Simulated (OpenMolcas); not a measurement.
```
&GATEWAY
Basis set
V.ANO-RCC-VDZP.
V1 0.0 0.0 0.0 Angstrom
End of basis
Basis set
F.ANO-RCC-VDZP.
L1 2.207000 0.000000 0.000000 Angstrom
L2 0.000000 2.207000 0.000000 Angstrom
L3 0.000000 0.000000 2.207000 Angstrom
End of basis
Basis set
Li.EMB-AIMP.Seijo.0s.0s.ECP.LiF.
PseudoCharge
* 67 symmetry-unique lattice sites within 7.6 angstrom
End of basis
Basis set
F.EMB-AIMP.Seijo.0s.0s.ECP.LiF.
PseudoCharge
* 55 symmetry-unique lattice sites within 7.6 angstrom
End of basis
Symmetry
XYZ
AngMom=0.0 0.0 0.0
AMFI
RICD
XField
973 Angstrom 0
* Evjen-weighted lattice charges
&SEWARD
&RASSCF
FileOrb=start.orb
Symmetry=1
Spin=4
nActEl=3 0 0
Inactive=18 21
Ras2=5 0
CIRoot=10 10 1
SDav=10
CIMx=300
Iter=150 100
PrWF=0.3
OrbListing=Nothing
MaxOrb=0
LevShft=1.0
>>> COPY $Project.JobIph JOB001
&RASSCF
FileOrb=start.orb
Symmetry=1
Spin=2
nActEl=3 0 0
Inactive=18 21
Ras2=5 0
CIRoot=40 40 1
SDav=40
CIMx=300
Iter=150 100
PrWF=0.3
OrbListing=Nothing
MaxOrb=0
LevShft=1.0
>>> COPY $Project.JobIph JOB002
&RASSI
NrOfJobIphs=2 10 40
1 2 3 4 5 6 7 8 9 10
1 2 3 4 5 6 7 8 9 10 11 12 13 14 15 16 17 18 19 20 21 22 23 24 25 26 27
28 29 30 31 32 33 34 35 36 37 38 39 40
IphNames
JOB001
JOB002
EJob
SpinOrbit
DIPRint=1.0
SOCoupling=1000.0
Subsets=2
Property=9
'ANGMOM' 1 'ANGMOM' 2 'ANGMOM' 3 'MLTPL  1' 1 'MLTPL  1' 2 'MLTPL  1' 3
'AMFI' 1 'AMFI' 2 'AMFI' 3
SOProperty=3
'ANGMOM' 1 'ANGMOM' 2 'ANGMOM' 3
```

Launched with:
```bash
OMP_NUM_THREADS=1 MOLCAS_MEM=2457 MOLCAS_PROJECT=a pymolcas a.inp > a.log  # once for each step of the input, in one work folder
```

Computed with OpenMolcas: state-averaged CASSCF, active space 3 electrons in the shell 3d, basis ANO-RCC-VDZP on all atoms, DKH2 scalar Hamiltonian, spin-orbit coupling by RASSI with atomic mean-field integrals.

V²⁺ (3d³) as a dopant in LiF, a cluster with its 6 nearest F⁻ at 2.207 Å (octahedron) embedded in model potentials and point charges; the geometry was set, not optimised. The cluster and the levels that result:

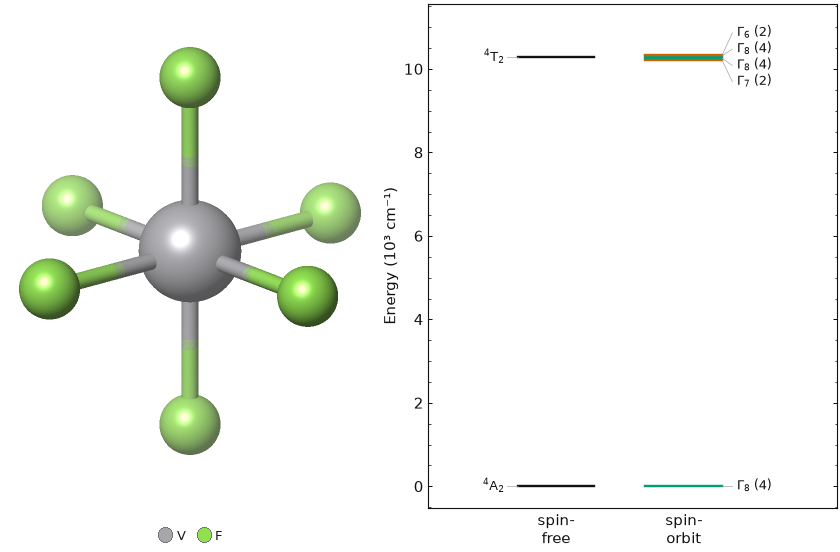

Labels give the representation in O, Td, D4 or D3 as the site allows (double group for half-integer spin) where it could be assigned and, in brackets, the degeneracy; spin-free states, where drawn, share the zero of the spin-orbit levels.

The ground level is Γ₈, 4-fold degenerate, 100 % from states of spin multiplicity 4. The next level lies at 10,200 cm⁻¹ (Γ₇). The lowest spin-free state is ⁴A₂, from the free-ion F term; of the same spin there follows at 10,300 cm⁻¹ (⁴T₂) above it. A ligand-field fit to the spin-free states gives |10Dq| = 10,700 cm⁻¹, B = 921 and C = 3,500 cm⁻¹ (rms misfit 200 cm⁻¹). The active orbitals hold 93 to 98 % metal character (Löwdin), and the Mulliken charge of the metal is +1.48.

Known limits: the geometry is set by hand, with no relaxation and no charge compensation.

Timing: the OpenMolcas run behind this (19 atoms in its input) took 18 s of wall time on one thread of Arm Neoverse V1. The host was shared with other jobs.
